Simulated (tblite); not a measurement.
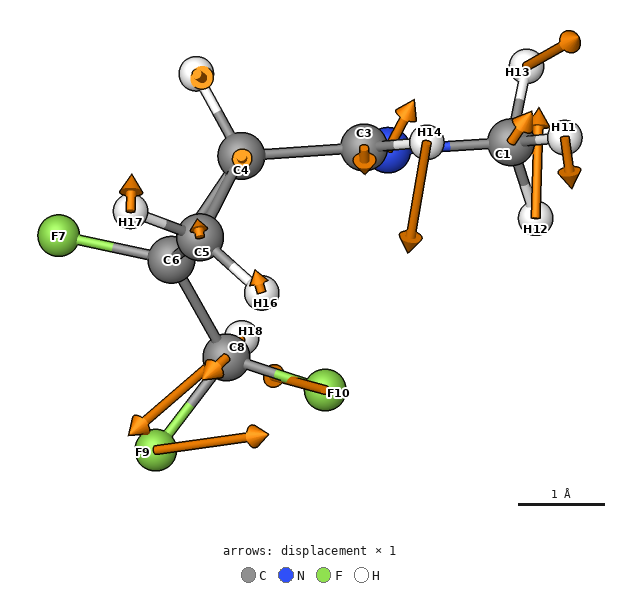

A relaxation of C6H8F3N. The starting structure is drawn; orange arrows show the displacements, at their true length. The two geometries are superimposed by the best rigid fit.

Style: ball-and-stick. Shown from a free direction.

Computed with GFN2-xTB geometry optimisation, gas phase (tblite 0.8.0). 

**Describe the change and its energy.**

Over 197 geometry steps the energy falls by 0.325 eV. An H atom moves most after the best rigid fit: 2.07 Å. By element the largest moves are H 2.07 Å, F 1.73 Å, N 0.74 Å, C 0.51 Å. Near-neighbour distances that change, for instance: C–N 1.469 → 1.426 Å, C–N 1.283 → 1.255 Å, C–F 1.391 → 1.370 Å, C–H 1.081 → 1.101 Å. Bond angles that change, for instance: C–N–C 114.0° → 120.6°, F–C–C 115.5° → 109.9°, N–C–C 115.9° → 120.1°. Groups turn about C–C by about 95°, C–C by about 75°.
